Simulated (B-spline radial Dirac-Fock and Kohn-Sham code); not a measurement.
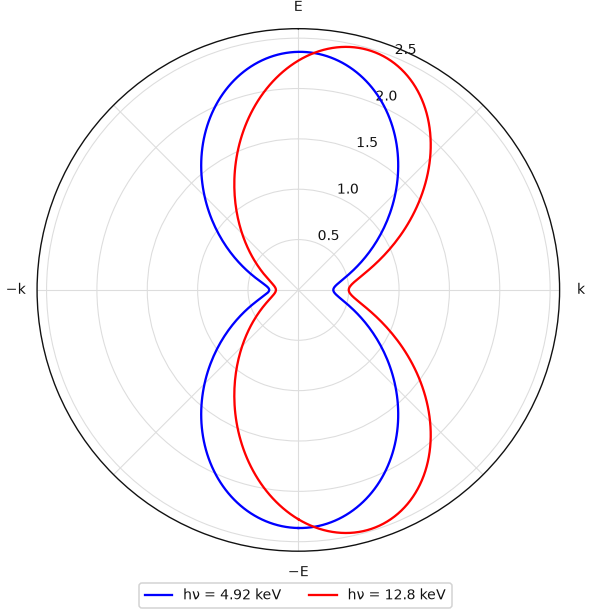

Angular distribution of photoelectrons from N5 (4d5/2) in the plane of the polarisation E (up) and the photon direction k (right), relative to an isotropic one. System: Bh⁴⁺. Method: a Dirac–Hartree–Slater potential; 1 + βP₂(cos θ) + (δ + γ cos²θ) sin θ cos φ with E1 and E1–E2 terms (computed with a B-spline radial code). Open shells are averaged over j.

**What are β, γ and δ at 12.8 keV?**

β = 1.277, γ = 1.223, δ = 0.139.

**Is the pattern at 12.8 keV symmetric between forward and backward?**

No: 45° forward of E it is 2.3 times the value 45° backward, from the non-dipole terms.
